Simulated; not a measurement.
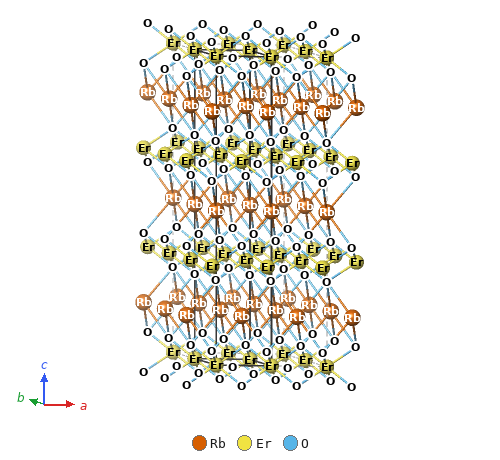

System RbErO₂ (space group R-3m, No. 166); source of the atomic positions: the geometry relaxed with DFT PBEsol, scalar-relativistic, plane waves, PAW.

Bonds are taken as Er–O below 2.6 Å and O–Rb below 3.2 Å; no other contact counts. The graph is simplified in the usual way: terminal and isolated atoms are pruned, two-connected atoms become edges.

### What kind of net remains, and which atoms are its nodes?

A uninodal 6-connected, three-periodic net: Rb, Er and O are 6-connected nodes.

### Which named net is it?

It is the pcu net, known from NaCl, ReO3 and the B-X framework of perovskite.

### Is the net interpenetrated?

It is a single net, without interpenetration.

### How many nodes does the smallest cycle have?

Four.

Run time: the PBEsol cell relaxation behind this (4 atoms in its input) took 2.2 min of wall time on 4 threads (processor not recorded). The program was a development build.
